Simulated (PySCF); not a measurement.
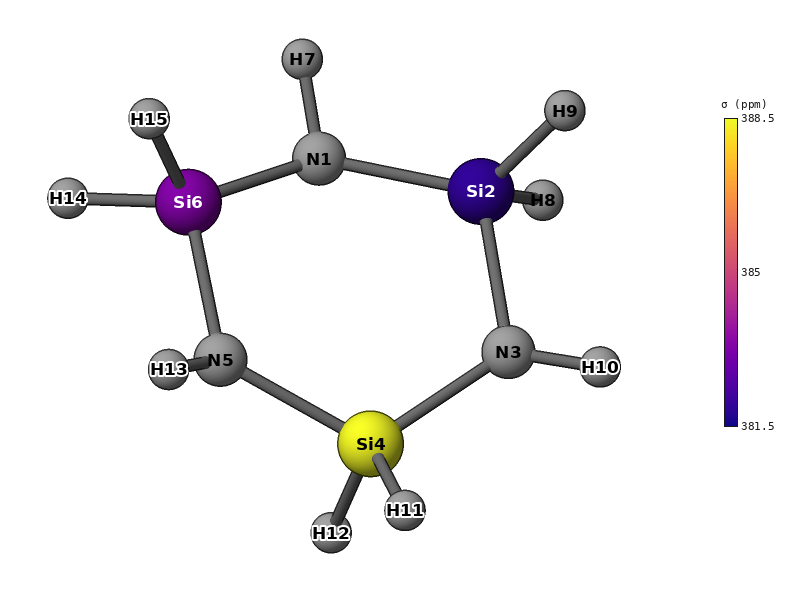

Atoms are coloured by their isotropic NMR shieldings (Si only, the others grey). Geometry: a frame of a GFN2-xTB molecular-dynamics simulation, not a minimum. Level of theory: GIAO PBE0/pcSseg-1 NMR shielding, non-relativistic, gas phase (PySCF 2.14.0).

List the isotropic NMR shieldings of the Si atoms.

| atom | σ (ppm) |
| --- | --- |
| Si2 | 381.9 |
| Si4 | 388.4 |
| Si6 | 383.3 |

The PBE0/pcSseg-1 NMR shielding run behind this (15 atoms in its input) took 52 s of wall time on one thread (processor not recorded).
